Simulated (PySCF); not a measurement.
Run report: C6H9NO, NMR shielding calculation

- system: C6H9NO
- method: GIAO wB97X-D/def2-SVP NMR shielding, non-relativistic, gas phase (PySCF 2.14.0)

The geometry comes from this level: GFN2-xTB. Figures and captions count atoms from 1; the log counts them from 0 in places.

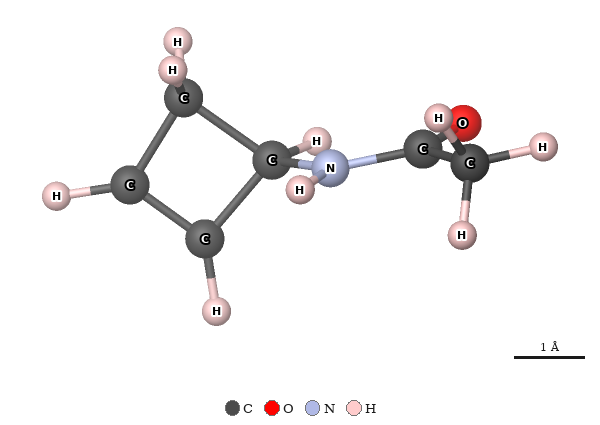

**Figure 1.** The input geometry (ball-and-stick view, seen at a tilt). Bond lengths as drawn: C–C 1.33 to 1.56 Å, C–H 1.07 to 1.09 Å, C–N 1.36 to 1.44 Å, C–O 1.21 Å and H–N 1.01 Å.

### Input
```
{"job": {"kind": "nmr", "xc": "wB97X-D", "basis": "def2-SVP", "pop": true}, "charge": 0, "multiplicity": 1}
C      2.840965     0.320206    -0.339581
C      1.652466    -0.550054     0.015266
O      1.715514    -1.750701     0.158090
N      0.499013     0.148224     0.161793
C     -0.751848    -0.467521     0.503610
C     -1.584234     0.207832     1.567769
C     -2.619886     0.409969     0.759187
C     -1.955789    -0.191397    -0.448856
H      3.723761    -0.304641    -0.437067
H      2.660707     0.836140    -1.280452
H      3.008865     1.059759     0.440761
H      0.499803     1.148204     0.036005
H     -0.545824    -1.526846     0.672845
H     -1.379403     0.415596     2.601750
H     -3.602419     0.825370     0.889340
H     -1.734934     0.508472    -1.252911
H     -2.433752    -1.076582    -0.864179
```

The first line tells a small driver script what to run in PySCF; the rest is the geometry in Å.

Hardware: 1 CPU thread, shared host.

Launch command:
```bash
OMP_NUM_THREADS=1 python <driver script> task.json out
```

### Output
```
coarse grid: 14248 points
cycle   1  E = -363.3794487426  dE =  1.638e+00  |g| = 8.724e-01  |ddm| = 4.418e+00
cycle   2  E = -363.1962765571  dE =  1.832e-01  |g| = 1.362e+00  |ddm| = 2.493e+00
cycle   3  E = -363.5425680763  dE = -3.463e-01  |g| = 9.195e-02  |ddm| = 1.601e+00
cycle   4  E = -363.5441950861  dE = -1.627e-03  |g| = 4.739e-02  |ddm| = 1.211e-01
cycle   5  E = -363.5446661122  dE = -4.710e-04  |g| = 9.685e-03  |ddm| = 4.672e-02
cycle   6  E = -363.5446900659  dE = -2.395e-05  |g| = 3.691e-03  |ddm| = 1.420e-02
cycle   7  E = -363.5446942440  dE = -4.178e-06  |g| = 9.572e-04  |ddm| = 7.300e-03
final grid: 137800 points
cycle   8  E = -363.6050946559  dE = -1.196e-04  |g| = 6.355e-03  |ddm| = 4.946e-02
cycle   9  E = -363.6050975934  dE = -2.938e-06  |g| = 5.938e-03  |ddm| = 1.443e-02
cycle  10  E = -363.6051045542  dE = -6.961e-06  |g| = 7.568e-04  |ddm| = 4.867e-03
cycle  11  E = -363.6051046519  dE = -9.773e-08  |g| = 5.982e-04  |ddm| = 1.534e-03
cycle  12  E = -363.6051047233  dE = -7.145e-08  |g| = 1.185e-04  |ddm| = 9.485e-04
cycle  13  E = -363.6051047268  dE = -3.508e-09  |g| = 3.525e-05  |ddm| = 1.610e-04
cycle  14  E = -363.6051047273  dE = -4.909e-10  |g| = 9.077e-06  |ddm| = 1.178e-04
```

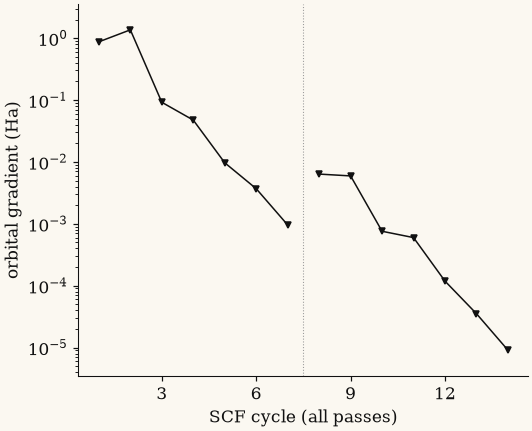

**Figure 2.** Convergence of the self-consistent field: orbital gradient against the SCF cycle. The dotted line marks the change from a coarse to the final integration grid. The first 7 cycles use a coarse grid, the final grid takes over at cycle 8, and the field converges after 14 cycles in all.

```
converged SCF energy = -363.6051047273

GIAO shielding tensors (ppm)
atom      isotropic    diamagn.    paramagn.     s11        s22        s33       span
  0 C      173.965     250.826     -76.861    148.857    170.232    202.806     53.950
  1 C       35.132     253.402    -218.269    -47.459     43.113    109.743    157.201
  2 O      -50.719     396.231    -446.950   -368.616   -146.692    363.150    731.766
  3 N      145.376     326.122    -180.746     57.687    155.668    222.774    165.087
  4 C      150.090     245.297     -95.207    124.248    159.708    166.313     42.065
  5 C       57.896     250.664    -192.768    -42.213     59.504    156.396    198.608
  6 C       58.243     252.322    -194.078    -52.295     55.543    171.482    223.777
  7 C      158.128     253.263     -95.134    144.057    155.460    174.868     30.811
  8 H       30.351      27.291       3.060     26.520     28.603     35.930      9.410
  9 H       30.213      31.086      -0.873     26.560     29.769     34.308      7.748
 10 H       30.201      30.163       0.039     26.583     29.663     34.358      7.776
 11 H       27.835      37.742      -9.907     22.552     29.176     31.777      9.225
 12 H       26.761      31.730      -4.968     22.529     28.282     29.473      6.945
 13 H       25.852      32.475      -6.623     24.930     25.887     26.740      1.809
 14 H       25.648      31.100      -5.452     23.930     25.657     27.356      3.426
 15 H       29.991      33.245      -3.254     26.946     29.311     33.717      6.771
 16 H       29.162      29.883      -0.721     26.121     27.433     33.931      7.810
```

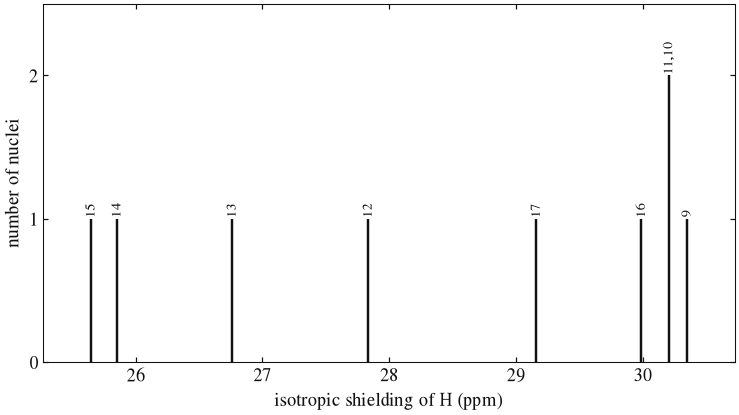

**Figure 3.** Isotropic shieldings of the hydrogen nuclei in this fixed geometry, labelled by atom number; shielding grows to the right, so chemical shift grows to the left. The least shielded is H15 (25.6 ppm), the most shielded H9 (30.4 ppm).

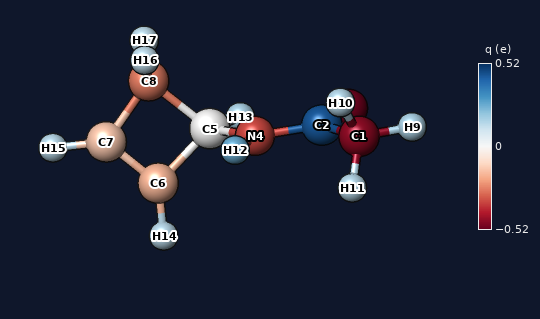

**Figure 4.** IAO charges, as the colour of each atom (ball-and-stick view, seen at a tilt; atoms are numbered from 1 in the order of the input). By element: C −0.47 to +0.44, O −0.50, N −0.34 and H +0.13 to +0.26 e.

### Results in brief

- outcome: converged
- total energy: −363.605105 hartree
- HOMO: −8.81 eV
- LUMO: 2.07 eV
- dipole moment: 3.67 D
- isotropic shielding, C: 35.1 to 174.0 ppm
- isotropic shielding, O: −50.7 ppm
- isotropic shielding, N: 145.4 ppm
- isotropic shielding, H: 25.6 to 30.4 ppm
- wall time: 19 s
- peak memory: 0.78 GiB

### Notes

Settings chosen away from the usual ones: wB97X-D/def2-SVP.

Hardware: one thread of Arm Neoverse V2. The machine was shared with other jobs.
